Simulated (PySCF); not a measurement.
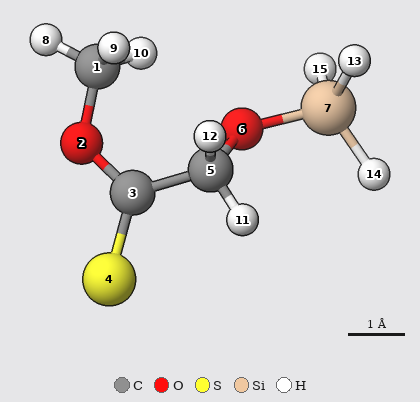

*The structure as given in the input (ball-and-stick view, seen at a tilt; atoms are numbered from 1 in the order of the input).*

Bond lengths as drawn: C–C 1.51 Å, C–H 1.09 to 1.10 Å, C–O 1.32 to 1.42 Å, C–S 1.63 Å, H–Si 1.45 to 1.47 Å and O–Si 1.63 Å.

**NMR shielding calculation of C3H8O2SSi**

- system: C3H8O2SSi, SMILES COC(=S)CO[SiH3]
- method: GIAO PBE0/pcSseg-1 NMR shielding, non-relativistic, gas phase (PySCF 2.14.0)

The geometry comes from this level: GFN2-xTB, NEB image 8 of 0 to 8. It belongs to a series of runs on one base structure; here: NEB image 8 of 0 to 8. Figures and captions count atoms from 1; the log counts them from 0 in places.

### The input
```
{"job": {"kind": "nmr", "xc": "PBE0", "basis": "pcSseg-1", "pop": false}, "charge": 0, "multiplicity": 1}
C     -2.037900    -0.074300     0.453200
O     -2.043800    -0.072700    -0.964700
C     -0.947100    -0.314500    -1.661700
S     -1.052600    -0.352900    -3.284100
C      0.371200    -0.582000    -0.974200
O      0.726300     0.476500    -0.139500
Si     2.172600     0.781100     0.543900
H     -3.059700     0.161000     0.745500
H     -1.762000    -1.057800     0.842100
H     -1.350800     0.677000     0.844300
H      1.126100    -0.740900    -1.749900
H      0.289200    -1.509400    -0.384900
H      2.525300    -0.296700     1.474300
H      3.216200     0.885700    -0.474400
H      1.822700     2.027800     1.202600
```

The first line tells a small driver script what to run in PySCF; the rest is the geometry in Å.

Hardware: 1 CPU thread, shared host.

Run as:
```bash
OMP_NUM_THREADS=1 python <driver script> task.json out
```

### Log
```
coarse grid: 13640 points
cycle   1  E = -956.4338190772  dE =  9.679e-01  |g| = 8.046e-01  |ddm| = 3.497e+00
cycle   2  E = -956.2351159745  dE =  1.987e-01  |g| = 1.293e+00  |ddm| = 1.599e+00
cycle   3  E = -956.5564789919  dE = -3.214e-01  |g| = 1.130e-01  |ddm| = 1.069e+00
cycle   4  E = -956.5579023309  dE = -1.423e-03  |g| = 8.410e-02  |ddm| = 1.868e-01
cycle   5  E = -956.5595517356  dE = -1.649e-03  |g| = 2.015e-02  |ddm| = 9.763e-02
cycle   6  E = -956.5596521789  dE = -1.004e-04  |g| = 3.390e-03  |ddm| = 2.554e-02
cycle   7  E = -956.5596544557  dE = -2.277e-06  |g| = 8.977e-04  |ddm| = 3.939e-03
final grid: 122688 points
cycle   8  E = -956.6238868304  dE = -2.180e-05  |g| = 1.311e-02  |ddm| = 2.544e-02
cycle   9  E = -956.6238377719  dE =  4.906e-05  |g| = 2.047e-02  |ddm| = 2.103e-02
cycle  10  E = -956.6239181284  dE = -8.036e-05  |g| = 1.623e-03  |ddm| = 1.434e-02
cycle  11  E = -956.6239187388  dE = -6.104e-07  |g| = 4.513e-04  |ddm| = 1.747e-03
cycle  12  E = -956.6239187770  dE = -3.817e-08  |g| = 1.815e-04  |ddm| = 5.699e-04
cycle  13  E = -956.6239187852  dE = -8.223e-09  |g| = 4.079e-05  |ddm| = 2.186e-04
cycle  14  E = -956.6239187855  dE = -3.595e-10  |g| = 1.396e-05  |ddm| = 4.738e-05
```

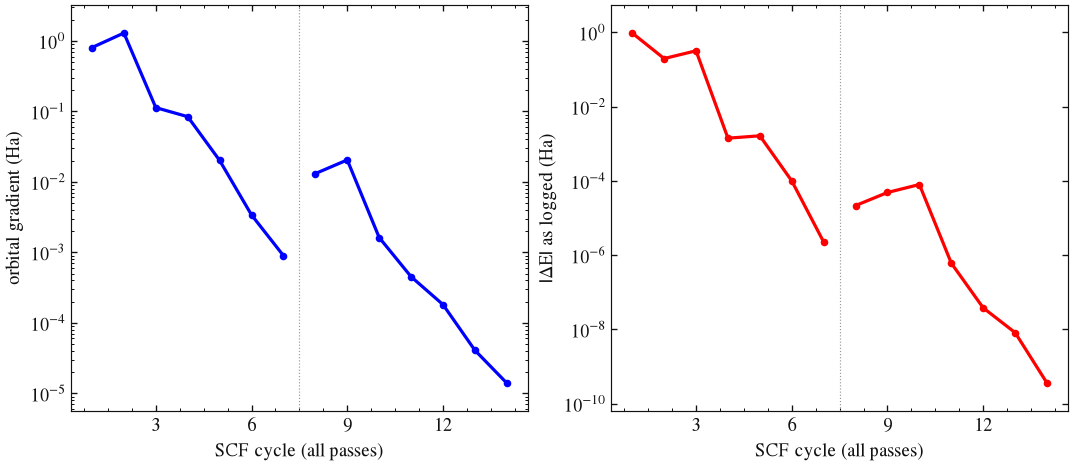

*Convergence of the self-consistent field: orbital gradient and size of the energy change against the SCF cycle. The dotted line marks the change from a coarse to the final integration grid.*

The first 7 cycles use a coarse grid, the final grid takes over at cycle 8, and the field converges after 14 cycles in all.

```
converged SCF energy = -956.6239187855

GIAO shielding tensors (ppm)
atom      isotropic    diamagn.    paramagn.     s11        s22        s33       span
  0 C      128.390     249.034    -120.645    101.325    105.095    178.749     77.424
  1 O       90.858     391.415    -300.557   -144.110    137.837    278.846    422.956
  2 C      -38.444     253.260    -291.704   -207.417      6.408     85.676    293.093
  3 S      -37.706    1055.445   -1093.151   -622.175    -35.247    544.303   1166.478
  4 C      111.068     246.125    -135.058     84.204    105.047    143.952     59.748
  5 O      319.465     401.529     -82.065    278.811    327.511    352.072     73.261
  6 Si     383.116     880.622    -497.506    336.407    347.290    465.651    129.244
  7 H       27.465      28.480      -1.015     23.542     26.212     32.642      9.100
  8 H       27.798      31.012      -3.215     25.076     26.127     32.190      7.113
  9 H       26.547      31.779      -5.231     21.352     28.701     29.589      8.238
 10 H       26.828      30.055      -3.227     21.698     26.261     32.525     10.827
 11 H       26.951      30.825      -3.873     25.607     26.173     29.074      3.467
 12 H       26.828      29.736      -2.908     23.516     25.189     31.780      8.264
 13 H       26.798      29.139      -2.341     23.419     25.226     31.748      8.329
 14 H       26.789      29.970      -3.181     22.934     25.399     32.033      9.098
```

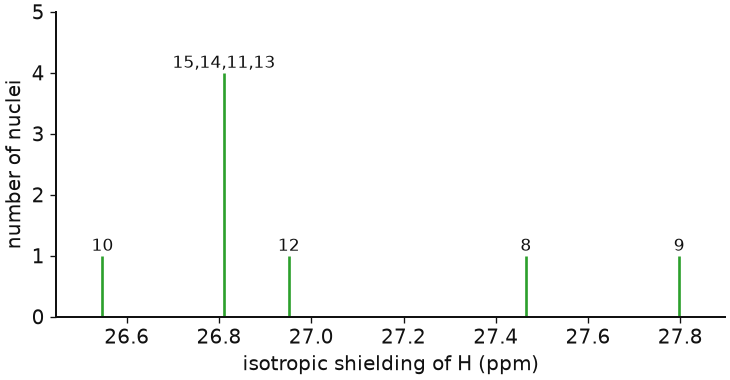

*Isotropic shieldings of the hydrogen nuclei in this fixed geometry, labelled by atom number; shielding grows to the right, so chemical shift grows to the left.*

The least shielded is H10 (26.5 ppm), the most shielded H9 (27.8 ppm).

### Results in brief

| quantity | value |
| --- | --- |
| outcome | converged |
| total energy | −956.623919 hartree |
| HOMO | −6.35 eV |
| LUMO | −1.52 eV |
| dipole moment | 4.63 D |
| isotropic shielding, C | −38.4 to 128.4 ppm |
| isotropic shielding, O | 90.9 to 319.5 ppm |
| isotropic shielding, S | −37.7 ppm |
| isotropic shielding, Si | 383.1 ppm |
| isotropic shielding, H | 26.5 to 27.8 ppm |
| wall time | 32 s |
| peak memory | 0.81 GiB |

Hardware: one thread of Arm Neoverse N1. The machine was shared with other jobs.
